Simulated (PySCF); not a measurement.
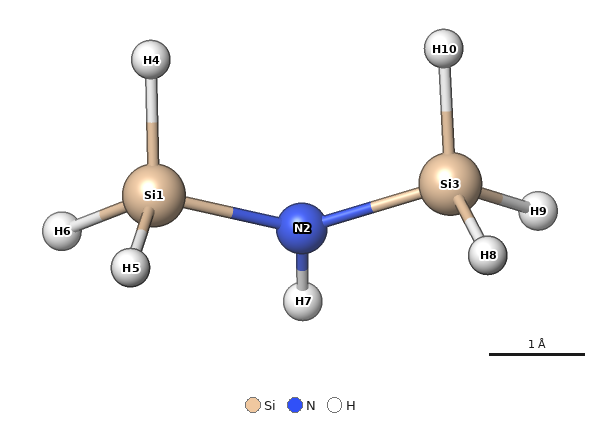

The starting structure (ball-and-stick view, seen at a tilt; atoms are numbered from 1 in the order of the input).

## Geometry relaxation of Si2NH7

System: Si2NH7, SMILES [SiH3]N[SiH3].
Method: PBE0-D3(BJ)/def2-SVP geometry optimisation, gas phase (PySCF 2.14.0).

### The input
```
{"job": {"xc": "PBE0", "basis": "def2-SVP", "d3": "d3bj", "grid": 2, "kind": "geom"}, "charge": 0, "multiplicity": 1}
Si     1.491162     0.439344    -0.209763
N      0.083989    -0.570419    -0.209422
Si    -1.515522    -0.209553     0.347984
H      1.595894     1.032247     1.120684
H      1.402547     1.502767    -1.218920
H      2.614890    -0.448771    -0.509775
H      0.138382    -1.361888    -0.830033
H     -2.220546     0.703830    -0.560859
H     -2.212036    -1.495373     0.405802
H     -1.378762     0.407816     1.664303
```

The first line tells a small driver script what to run in PySCF; the rest is the geometry in Å.

Machine: 1 CPU thread, shared host.

Launched with:
```bash
OMP_NUM_THREADS=1 python <driver script> task.json out
```

### Output
```
step   0  E = -637.43139879  max force = 0.011735
step   1  E = -637.43497648  max force = 0.003470
step   2  E = -637.43513216  max force = 0.001104
step   3  E = -637.43516650  max force = 0.000570
step   4  E = -637.43521283  max force = 0.001677
step   5  E = -637.43532700  max force = 0.003229
step   6  E = -637.43544436  max force = 0.003118
step   7  E = -637.43554190  max force = 0.001532
step   8  E = -637.43557967  max force = 0.000361
step   9  E = -637.43558963  max force = 0.000516
step  10  E = -637.43559729  max force = 0.000515
step  11  E = -637.43560003  max force = 0.000214
optimisation converged
```

### Trajectory as extended XYZ (Å, eV, eV/Å), 12 frames, from step=0 to step=11
```
10
Properties=species:S:1:pos:R:3:forces:R:3 step=0 energy=-17345.39185
Si    1.4912    0.4393   -0.2098   -0.5389  -0.4259  -0.0699
N     0.0840   -0.5704   -0.2094    0.0124   0.0374   0.0708
Si   -1.5155   -0.2095    0.3480    0.6034  -0.1895  -0.2857
H     1.5959    1.0322    1.1207    0.1783   0.3670   0.5445
H     1.4025    1.5028   -1.2189    0.1478   0.4873  -0.3465
H     2.6149   -0.4488   -0.5098    0.5948  -0.1929  -0.1114
H     0.1384   -1.3619   -0.8300    0.0300  -0.3366  -0.2607
H    -2.2205    0.7038   -0.5609   -0.4400   0.3603  -0.2346
H    -2.2120   -1.4954    0.4058   -0.4682  -0.4217   0.1004
H    -1.3788    0.4078    1.6643   -0.1198   0.3144   0.5931
10
Properties=species:S:1:pos:R:3:forces:R:3 step=1 energy=-17345.48921
Si    1.5013    0.4309   -0.1939    0.1389   0.1184  -0.0429
N     0.0754   -0.5685   -0.2341    0.0021  -0.0327  -0.0175
Si   -1.5231   -0.2261    0.3673   -0.1784   0.0555   0.0198
H     1.6326    1.0692    1.1523   -0.0584  -0.0499  -0.0129
H     1.5060    1.5421   -1.2060   -0.0390  -0.0572   0.0303
H     2.6999   -0.4203   -0.4746   -0.0648  -0.0196   0.0302
H     0.1288   -1.3601   -0.8714   -0.0029   0.0383   0.0182
H    -2.3268    0.6964   -0.5058    0.0640  -0.0368   0.0102
H    -2.2902   -1.5068    0.4732    0.0724   0.0100   0.0016
H    -1.4270    0.4234    1.7112    0.0660  -0.0260  -0.0369
10
Properties=species:S:1:pos:R:3:forces:R:3 step=2 energy=-17345.49344
Si    1.4948    0.4332   -0.1940    0.0568   0.0192  -0.0044
N     0.0746   -0.5725   -0.2440   -0.0038  -0.0108  -0.0238
Si   -1.5185   -0.2217    0.3648   -0.0561  -0.0042   0.0179
H     1.5959    1.0597    1.1579   -0.0168  -0.0019   0.0041
H     1.4954    1.5418   -1.2037   -0.0039  -0.0081  -0.0008
H     2.6908   -0.4220   -0.4597   -0.0018  -0.0057   0.0112
H     0.1281   -1.3628   -0.8814   -0.0044   0.0185  -0.0066
H    -2.3177    0.6999   -0.5072    0.0057  -0.0071  -0.0031
H    -2.2762   -1.5040    0.4825    0.0072  -0.0041   0.0080
H    -1.3903    0.4285    1.7032    0.0170   0.0042  -0.0024
10
Properties=species:S:1:pos:R:3:forces:R:3 step=3 energy=-17345.49438
Si    1.4970    0.4345   -0.1950   -0.0142  -0.0152   0.0293
N     0.0720   -0.5660   -0.2512   -0.0055   0.0012  -0.0263
Si   -1.5211   -0.2221    0.3644    0.0286  -0.0067   0.0217
H     1.5836    1.0582    1.1591    0.0016   0.0118   0.0010
H     1.5058    1.5414   -1.2051    0.0091   0.0009  -0.0094
H     2.6900   -0.4279   -0.4485    0.0080   0.0010   0.0043
H     0.1249   -1.3540   -0.8909   -0.0047   0.0032  -0.0234
H    -2.3271    0.6946   -0.5051   -0.0111  -0.0037  -0.0058
H    -2.2689   -1.5091    0.4906   -0.0058  -0.0022   0.0063
H    -1.3793    0.4306    1.7000   -0.0060   0.0098   0.0024
10
Properties=species:S:1:pos:R:3:forces:R:3 step=4 energy=-17345.49564
Si    1.4965    0.4350   -0.1942   -0.0601  -0.0530   0.0430
N     0.0682   -0.5615   -0.2681   -0.0073   0.0265  -0.0120
Si   -1.5206   -0.2228    0.3642    0.0862  -0.0236   0.0150
H     1.5589    1.0576    1.1619    0.0118   0.0175  -0.0055
H     1.5222    1.5399   -1.2054    0.0177   0.0064  -0.0139
H     2.6895   -0.4331   -0.4264    0.0177   0.0090  -0.0007
H     0.1192   -1.3435   -0.9152   -0.0067   0.0064  -0.0263
H    -2.3407    0.6853   -0.5001   -0.0213  -0.0013  -0.0063
H    -2.2580   -1.5138    0.5077   -0.0182   0.0011   0.0064
H    -1.3582    0.4371    1.6939   -0.0198   0.0111   0.0005
10
Properties=species:S:1:pos:R:3:forces:R:3 step=5 energy=-17345.49875
Si    1.4981    0.4345   -0.1907   -0.1325  -0.0910   0.0578
N     0.0550   -0.5375   -0.3165   -0.0067   0.0538   0.0176
Si   -1.5205   -0.2282    0.3654    0.1660  -0.0303  -0.0004
H     1.5001    1.0614    1.1647    0.0292   0.0225  -0.0112
H     1.5860    1.5308   -1.2069    0.0270   0.0092  -0.0199
H     2.6867   -0.4540   -0.3604    0.0289   0.0180  -0.0073
H     0.0983   -1.2970   -0.9903   -0.0095   0.0045  -0.0368
H    -2.3914    0.6475   -0.4813   -0.0310  -0.0007  -0.0080
H    -2.2224   -1.5327    0.5576   -0.0318   0.0045   0.0063
H    -1.3128    0.4555    1.6767   -0.0396   0.0093   0.0019
10
Properties=species:S:1:pos:R:3:forces:R:3 step=6 energy=-17345.50194
Si    1.4999    0.4313   -0.1844   -0.1360  -0.0841   0.0451
N     0.0370   -0.4995   -0.3748   -0.0004   0.0532   0.0347
Si   -1.5186   -0.2368    0.3687    0.1603  -0.0237  -0.0131
H     1.4408    1.0721    1.1630    0.0348   0.0156  -0.0114
H     1.6738    1.5112   -1.2069    0.0206   0.0047  -0.0195
H     2.6767   -0.4849   -0.2788    0.0306   0.0195  -0.0058
H     0.0678   -1.2237   -1.0872   -0.0109   0.0094  -0.0331
H    -2.4570    0.5900   -0.4546   -0.0237  -0.0012  -0.0097
H    -2.1710   -1.5581    0.6172   -0.0329   0.0055   0.0093
H    -1.2724    0.4784    1.6559   -0.0424   0.0010   0.0035
10
Properties=species:S:1:pos:R:3:forces:R:3 step=7 energy=-17345.50459
Si    1.5042    0.4267   -0.1777   -0.0735  -0.0340   0.0199
N     0.0205   -0.4555   -0.4169    0.0097   0.0145   0.0230
Si   -1.5179   -0.2468    0.3737    0.0788  -0.0030  -0.0110
H     1.4150    1.0878    1.1575    0.0206   0.0034  -0.0037
H     1.7535    1.4842   -1.2089    0.0028  -0.0021  -0.0129
H     2.6641   -0.5164   -0.2148    0.0155   0.0108   0.0017
H     0.0372   -1.1407   -1.1682   -0.0100   0.0122  -0.0222
H    -2.5128    0.5302   -0.4327   -0.0054  -0.0012  -0.0098
H    -2.1236   -1.5833    0.6621   -0.0159   0.0040   0.0100
H    -1.2632    0.4939    1.6441   -0.0225  -0.0046   0.0049
10
Properties=species:S:1:pos:R:3:forces:R:3 step=8 energy=-17345.50562
Si    1.5058    0.4228   -0.1729   -0.0012   0.0052  -0.0074
N     0.0121   -0.4313   -0.4374    0.0111  -0.0186   0.0183
Si   -1.5157   -0.2530    0.3773   -0.0047   0.0040  -0.0080
H     1.4080    1.0971    1.1546    0.0024  -0.0035   0.0010
H     1.7907    1.4645   -1.2116   -0.0043  -0.0031  -0.0034
H     2.6579   -0.5317   -0.1807    0.0011   0.0025   0.0060
H     0.0184   -1.0887   -1.2137   -0.0074   0.0160  -0.0107
H    -2.5364    0.4958   -0.4244    0.0036  -0.0009  -0.0043
H    -2.0991   -1.5956    0.6866    0.0003   0.0023   0.0067
H    -1.2646    0.5003    1.6405   -0.0008  -0.0039   0.0018
10
Properties=species:S:1:pos:R:3:forces:R:3 step=9 energy=-17345.50589
Si    1.5070    0.4205   -0.1705    0.0195   0.0159  -0.0109
N     0.0074   -0.4175   -0.4487    0.0089  -0.0263   0.0125
Si   -1.5147   -0.2569    0.3791   -0.0265   0.0063  -0.0024
H     1.4022    1.1016    1.1527   -0.0030  -0.0029   0.0023
H     1.8113    1.4525   -1.2135   -0.0055  -0.0030   0.0001
H     2.6536   -0.5409   -0.1594   -0.0033  -0.0012   0.0049
H     0.0066   -1.0557   -1.2410   -0.0050   0.0129  -0.0085
H    -2.5493    0.4755   -0.4202    0.0056  -0.0010  -0.0019
H    -2.0837   -1.6027    0.7020    0.0047   0.0005   0.0031
H    -1.2635    0.5038    1.6377    0.0047  -0.0013   0.0008
10
Properties=species:S:1:pos:R:3:forces:R:3 step=10 energy=-17345.50610
Si    1.5083    0.4178   -0.1677    0.0224   0.0143  -0.0077
N     0.0022   -0.4025   -0.4617    0.0043  -0.0222   0.0057
Si   -1.5136   -0.2613    0.3811   -0.0265   0.0045   0.0023
H     1.3935    1.1064    1.1506   -0.0041  -0.0007   0.0014
H     1.8343    1.4382   -1.2153   -0.0041  -0.0015   0.0017
H     2.6477   -0.5519   -0.1335   -0.0043  -0.0025   0.0021
H    -0.0077   -1.0157   -1.2735   -0.0019   0.0084  -0.0045
H    -2.5632    0.4518   -0.4156    0.0043  -0.0005  -0.0002
H    -2.0644   -1.6109    0.7203    0.0049  -0.0006  -0.0003
H    -1.2602    0.5082    1.6337    0.0050   0.0009  -0.0005
10
Properties=species:S:1:pos:R:3:forces:R:3 step=11 energy=-17345.50617
Si    1.5094    0.4162   -0.1659    0.0089   0.0055  -0.0022
N    -0.0008   -0.3940   -0.4690    0.0010  -0.0110   0.0031
Si   -1.5131   -0.2642    0.3824   -0.0098   0.0019   0.0020
H     1.3879    1.1094    1.1493   -0.0020   0.0007   0.0001
H     1.8474    1.4293   -1.2165   -0.0010   0.0001   0.0011
H     2.6437   -0.5590   -0.1176   -0.0022  -0.0014  -0.0001
H    -0.0165   -0.9899   -1.2935    0.0000   0.0035  -0.0022
H    -2.5710    0.4373   -0.4133    0.0010  -0.0001   0.0004
H    -2.0523   -1.6161    0.7313    0.0021  -0.0005  -0.0013
H    -1.2577    0.5111    1.6310    0.0020   0.0013  -0.0009
```

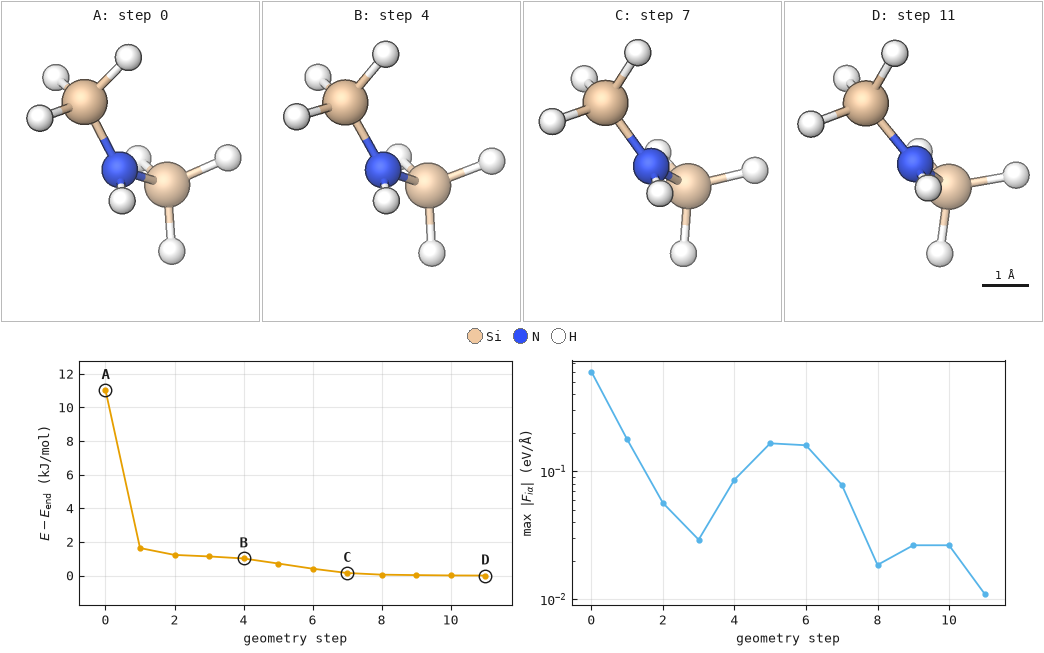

Frames of the relaxation (ball-and-stick view, seen at a tilt) above the curves, on which the letters mark them (steps are counted from 0).

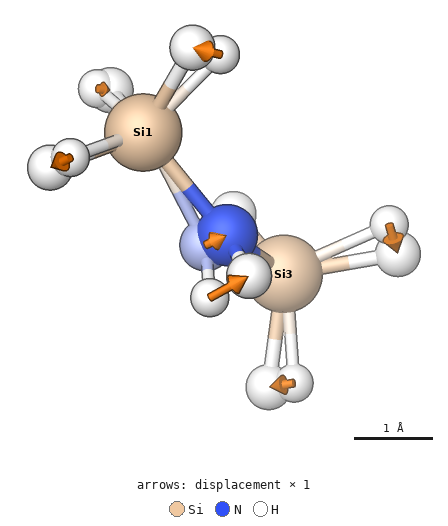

Start (faint) and end (solid) with the displacements as orange arrows, at true length (ball-and-stick view, seen at a tilt). The two geometries are laid on each other by the best rigid fit. After 11 geometry steps the energy has fallen by 11.0 kJ/mol. Largest force component: 0.6 eV/Å at the start, 0.011 eV/Å at the end. The atom that moves furthest after the best rigid fit is H7 (0.62 Å). By element the largest moves are H 0.62 Å, N 0.34 Å, Si 0.05 Å. Among the contacts that change: Si1–H6 1.463 → 1.497 Å, Si1–H4 1.460 → 1.492 Å, Si1–H5 1.469 → 1.498 Å, N2–H7 1.007 → 1.017 Å. Among the angles that change: N2–Si1–H6 105.7° → 111.1°, H5–Si1–H6 110.2° → 107.0°, H4–Si1–H6 112.2° → 109.6°. (Atoms are counted from 1 in the order of the input.)

### Key numbers

```csv
quantity,value
outcome,converged
total energy,−637.435600 hartree
dipole moment,0.89 D
point group,Cs
wall time,34 s
peak memory,0.44 GiB
```

Hardware used: one thread of Arm Neoverse V1. The machine was shared with other jobs.
